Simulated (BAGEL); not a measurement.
# PBE0/cc-pVDZ (density fitting with qzvpp-jkfit) run of C2H7BF− (SMILES C[BH-](C)F)

What is the energy change on altering one bond length of C2H7BF− at PBE0/cc-pVDZ (density fitting with qzvpp-jkfit)? 

Program for the calculation: BAGEL 1.2.2.

2 further runs of the same task are left out: 1 that didn't finish, 1 set aside as unsound or not needed. Runs told in other sessions of the task aren't counted.

**1. Starting point**

C2H7BF−: 11 atoms, total charge -1, spin state singlet. SMILES: `C[BH-](C)F`. The coordinates come from a GFN2-xTB relaxation.

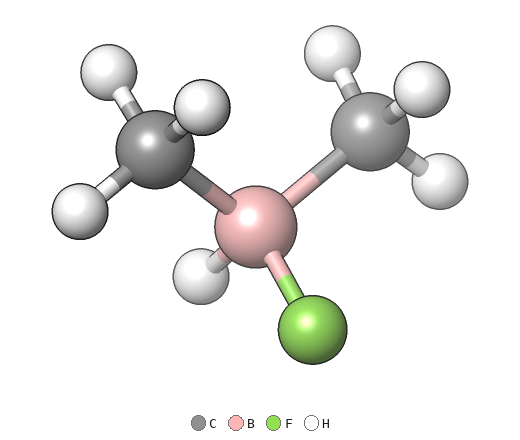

The structure, seen from a chosen angle (carbon grey, boron pink, fluorine green, hydrogen white).

**2. The energy at PBE0/cc-pVDZ (density fitting with qzvpp-jkfit)**

File dft.json:

```json
{ "bagel": [

{
  "title": "molecule",
  "basis": "cc-pvdz.json",
  "df_basis": "qzvpp-jkfit",
  "angstrom": true,
  "geometry": [
    { "atom": "C", "xyz": [      -0.857260,       0.932850,      -0.555110 ] },
    { "atom": "B", "xyz": [      -0.294380,      -0.569160,      -0.174950 ] },
    { "atom": "C", "xyz": [       1.063530,      -0.462230,       0.753000 ] },
    { "atom": "F", "xyz": [       0.044710,      -1.265440,      -1.414620 ] },
    { "atom": "H", "xyz": [      -1.741010,       0.889550,      -1.196270 ] },
    { "atom": "H", "xyz": [      -1.137890,       1.489730,       0.342360 ] },
    { "atom": "H", "xyz": [      -0.108420,       1.527150,      -1.083330 ] },
    { "atom": "H", "xyz": [      -1.156280,      -1.238910,       0.380440 ] },
    { "atom": "H", "xyz": [       1.853760,       0.104190,       0.255290 ] },
    { "atom": "H", "xyz": [       1.476770,      -1.445540,       0.990730 ] },
    { "atom": "H", "xyz": [       0.856450,       0.037810,       1.702470 ] }
  ]
},

{ "title": "ks", "xc_func": "pbe0", "charge": -1 },

{ "title": "print", "file": "orbitals.molden", "orbitals": true }

]}
```

The basis set cc-pVDZ is read from a file made from the Basis Set Exchange's data (not shown).

Launch:

```console
$ BAGEL_NUM_THREADS=1 BAGEL dft.json > dft.out
```

Standard output:

```text
* using 1 threads per process

  ===============================================================
  ===============================================================

  *** Geometry ***

  { "atom" : "C", "xyz" : [     -1.619987,      1.762831,     -1.049006 ] },
  { "atom" : "B", "xyz" : [     -0.556298,     -1.075557,     -0.330608 ] },
  { "atom" : "C", "xyz" : [      2.009780,     -0.873488,      1.422964 ] },
  { "atom" : "F", "xyz" : [      0.084490,     -2.391335,     -2.673244 ] },
  { "atom" : "H", "xyz" : [     -3.290032,      1.681006,     -2.260623 ] },
  { "atom" : "H", "xyz" : [     -2.150300,      2.815182,      0.646967 ] },
  { "atom" : "H", "xyz" : [     -0.204884,      2.885895,     -2.047197 ] },
  { "atom" : "H", "xyz" : [     -2.185053,     -2.341201,      0.718927 ] },
  { "atom" : "H", "xyz" : [      3.503099,      0.196891,      0.482428 ] },
  { "atom" : "H", "xyz" : [      2.790691,     -2.731675,      1.872208 ] },
  { "atom" : "H", "xyz" : [      1.618456,      0.071451,      3.217202 ] },

  Number of auxiliary basis functions:      428

  Since a DF basis is specified, we compute 2- and 3-index integrals:
    o Being stored without compression. Storage requirement is 0.028 GB

  Number of basis functions:       91
  Number of electrons      :       33

    * METHOD: MOLECULE                             0.18

  *** Kohn-Sham DFT ***

    * Removing 21071 points whose weight is below 1.00e-10
    * Grid points: 142895

  === Nuclear Repulsion ===
   116.3918192893

       - DIIS with orbital gradients will be used.

  === KS iteration (pbe0 / cc-pvdz.json) ===
      0       -175.74278528          0.10565599           0.41
      1       -165.05640526          0.12795448           0.39
      2       -137.74872529          0.21884813           0.39
      3       -192.32930178          0.11909463           0.39
      4       -203.04447656          0.04525317           0.39
      5       -204.66001710          0.02418027           0.40
      6       -204.64782231          0.01778502           0.38
      7       -204.96423165          0.00272379           0.39
      8       -204.96848577          0.00163801           0.38
      9       -204.97017436          0.00015853           0.38
     10       -204.97018594          0.00004575           0.37
     11       -204.97018675          0.00001542           0.38
     12       -204.97018682          0.00000864           0.38
     13       -204.97018689          0.00000127           0.38
     14       -204.97018689          0.00000060           0.39
     15       -204.97018689          0.00000009           0.38
     16       -204.97018689          0.00000004           0.39
     17       -204.97018689          0.00000001           0.39
    * SCF iteration converged.

    * Permanent dipole moment:
           (   -0.338247,    -0.506385,    -0.041287) a.u.

    * METHOD: KS                                   7.79

    * METHOD: PRINT                                0.01

  ===============================================================
```

It took 8.4 s on 1 thread of Arm Neoverse V2, shared host; peak memory 0.56 GiB.

**3. The distorted shape, same level**

File input.json:

```json
{ "bagel" : [

{
  "title" : "molecule",
  "basis" : "cc-pvdz.json",
  "df_basis" : "qzvpp-jkfit",
  "angstrom" : true,
  "geometry" : [
    { "atom" : "C", "xyz" : [   -0.632764,    0.487361,   -1.273061 ] },
    { "atom" : "B", "xyz" : [   -0.069884,   -1.014649,   -0.892901 ] },
    { "atom" : "C", "xyz" : [    1.288026,   -0.907719,    0.035049 ] },
    { "atom" : "F", "xyz" : [    0.269206,   -1.710929,   -2.132571 ] },
    { "atom" : "H", "xyz" : [   -1.516514,    0.444061,   -1.914221 ] },
    { "atom" : "H", "xyz" : [   -1.137890,    1.489730,    0.342360 ] },
    { "atom" : "H", "xyz" : [    0.116076,    1.081661,   -1.801281 ] },
    { "atom" : "H", "xyz" : [   -0.931784,   -1.684399,   -0.337511 ] },
    { "atom" : "H", "xyz" : [    2.078256,   -0.341299,   -0.462661 ] },
    { "atom" : "H", "xyz" : [    1.701266,   -1.891029,    0.272779 ] },
    { "atom" : "H", "xyz" : [    1.080946,   -0.407679,    0.984519 ] }
  ]
},
{ "title" : "ks", "xc_func" : "pbe0", "charge" : -1 },
{ "title" : "print", "file" : "orbitals.molden", "orbitals" : true }

]}
```

The basis set cc-pVDZ is read from a file made from the Basis Set Exchange's data (not shown).

Launch:

```console
$ BAGEL_NUM_THREADS=1 BAGEL input.json > input.out
```

Standard output:

```text
* using 1 threads per process

  ===============================================================
  ===============================================================

  *** Geometry ***

  { "atom" : "C", "xyz" : [     -1.195751,      0.920979,     -2.405737 ] },
  { "atom" : "B", "xyz" : [     -0.132062,     -1.917409,     -1.687338 ] },
  { "atom" : "C", "xyz" : [      2.434016,     -1.715340,      0.066233 ] },
  { "atom" : "F", "xyz" : [      0.508726,     -3.233187,     -4.029975 ] },
  { "atom" : "H", "xyz" : [     -2.865796,      0.839154,     -3.617353 ] },
  { "atom" : "H", "xyz" : [     -2.150300,      2.815182,      0.646967 ] },
  { "atom" : "H", "xyz" : [      0.219352,      2.044043,     -3.403928 ] },
  { "atom" : "H", "xyz" : [     -1.760817,     -3.183053,     -0.637803 ] },
  { "atom" : "H", "xyz" : [      3.927335,     -0.644962,     -0.874303 ] },
  { "atom" : "H", "xyz" : [      3.214927,     -3.573527,      0.515478 ] },
  { "atom" : "H", "xyz" : [      2.042692,     -0.770402,      1.860471 ] },

  Number of auxiliary basis functions:      428

  Since a DF basis is specified, we compute 2- and 3-index integrals:
    o Being stored without compression. Storage requirement is 0.028 GB

  Number of basis functions:       91
  Number of electrons      :       33

    * METHOD: MOLECULE                             0.18

  *** Kohn-Sham DFT ***

    * Removing 20157 points whose weight is below 1.00e-10
    * Grid points: 143809

  === Nuclear Repulsion ===
   114.1700382537

       - DIIS with orbital gradients will be used.

  === KS iteration (pbe0 / cc-pvdz.json) ===
      0       -174.56010108          0.10223068           0.41
      1       -159.80048690          0.12691137           0.38
      2       -145.14487692          0.20955451           0.39
      3       -185.14223655          0.11922531           0.39
      4       -202.08106325          0.05175612           0.39
      5       -204.14686995          0.03449654           0.39
      6       -204.75582227          0.01175434           0.39
      7       -204.81872696          0.00703546           0.39
      8       -204.85522620          0.00132623           0.39
      9       -204.85646736          0.00063802           0.39
     10       -204.85675272          0.00016285           0.39
     11       -204.85676930          0.00002318           0.39
     12       -204.85676947          0.00000991           0.39
     13       -204.85676953          0.00000332           0.39
     14       -204.85676954          0.00000055           0.39
     15       -204.85676954          0.00000021           0.39
     16       -204.85676954          0.00000009           0.39
     17       -204.85676954          0.00000005           0.39
     18       -204.85676954          0.00000001           0.38
     19       -204.85676954          0.00000001           0.39
    * SCF iteration converged.

    * Permanent dipole moment:
           (   -0.580277,    -0.027668,     0.566820) a.u.

    * METHOD: KS                                   8.66

    * METHOD: PRINT                                0.01

  ===============================================================
```

Wall time 9 s (1 thread of Arm Neoverse V2, shared host); peak memory 0.57 GiB.

**4. What came out**

At PBE0/cc-pVDZ (density fitting with qzvpp-jkfit):

```
                                                              quantity          value
                                             first shape: total energy  -204.97019 Eh
                                              first shape: HOMO energy       -1.33 eV
                                              first shape: LUMO energy        6.99 eV
    first shape: HOMO–LUMO gap (to an unbound level, set by the basis)        8.32 eV
                                         distorted shape: total energy  -204.85677 Eh
                                          distorted shape: HOMO energy       -1.69 eV
                                          distorted shape: LUMO energy        3.60 eV
distorted shape: HOMO–LUMO gap (to an unbound level, set by the basis)        5.29 eV
     energy change with the C1–H6 bond stretched from 1.093 to 1.967 Å       3.086 eV
```

With the C1–H6 bond stretched from 1.093 to 1.967 Å the energy rises by 3.09 eV (71 kcal/mol). The first shape isn't relaxed at this level, so the change isn't measured from a minimum.
